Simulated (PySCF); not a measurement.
TaBr6 (charge −1): single-point calculation

System: TaBr6, charge −1.
Method: RKS BP86, Ta def2-SVP with ECP60, Br def2-SVP; non-relativistic Hamiltonian with a scalar-relativistic core potential; density fitting (PySCF 2.14.0).

The run did not end well.

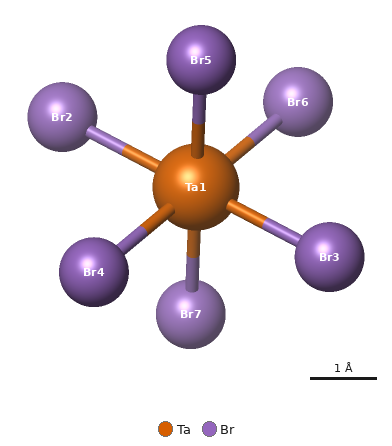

*The structure as given in the input (ball-and-stick view, seen at a tilt; atoms are numbered from 1 in the order of the input). Sticks mark near contacts.*

Bond lengths as drawn: Br–Ta 2.56 Å.

**Input**
```python
mol = gto.M(atom='''
Ta     0.00000    -0.00000     0.00000
Br    -0.00000     0.00000     2.56088
Br     0.00000    -0.00000    -2.56088
Br     2.56088    -0.00000     0.00000
Br     0.00000     2.56088    -0.00000
Br    -2.56088     0.00000    -0.00000
Br    -0.00000    -2.56088     0.00000''',
    basis={'Ta': 'def2-SVP', 'Br': 'def2-SVP'},
    ecp={'Ta': 'def2-SVP'},
    charge=-1, spin=0)
mf = dft.RKS(mol, xc='B88,P86')
mf.grids.atom_grid = (50, 194)  # f atoms: at least (60, 302), unpruned
mf = mf.density_fit()  # Ta def2-universal-JKFIT, Br def2-universal-JKFIT
mf.conv_tol = 1e-08; mf.max_cycle = 3
mf.kernel(dm0)
```

The script is an equivalent of the set-up of the self-consistent field. The run itself was carried out by a driver, which started from the orbitals of the step before it where there was one and computed the further properties.

Hardware: 4 threads of Arm Neoverse V2, 24 GiB of memory available, shared host.

Run as:
```bash
OMP_NUM_THREADS=4 python <driver script>
```

**The program's output**
```
init E= -15586.0604363078
  HOMO = -0.0528569405565732  LUMO = 0.0141615322770235  gap/eV = 1.82367
cycle= 1 E= -15501.2439541886  delta_E= 84.8  |g|= 3.86  |ddm|= 4.56
  HOMO = -0.182259497008323  LUMO = 0.0683132340518396  gap/eV = 6.81843
cycle= 2 E= -15500.3539202356  delta_E= 0.89  |g|= 3.74  |ddm|= 5.57
  HOMO = -0.131678127169826  LUMO = -0.114538689520776  gap/eV = 0.46639
cycle= 3 E= -15495.2236709811  delta_E= 5.13  |g|= 4.53  |ddm|= 6.79
SCF not converged.
```

**Outcome**

```csv
quantity,value
outcome,not converged
wall time,3.1 s (CPU time 12 s)
peak memory,3.5 GiB
```

**Diagnosis**

Some settings of this run were drawn to be unusual or wrong. The run did not converge. Its last values are not results. The SCF reached its limit of 3 cycles.
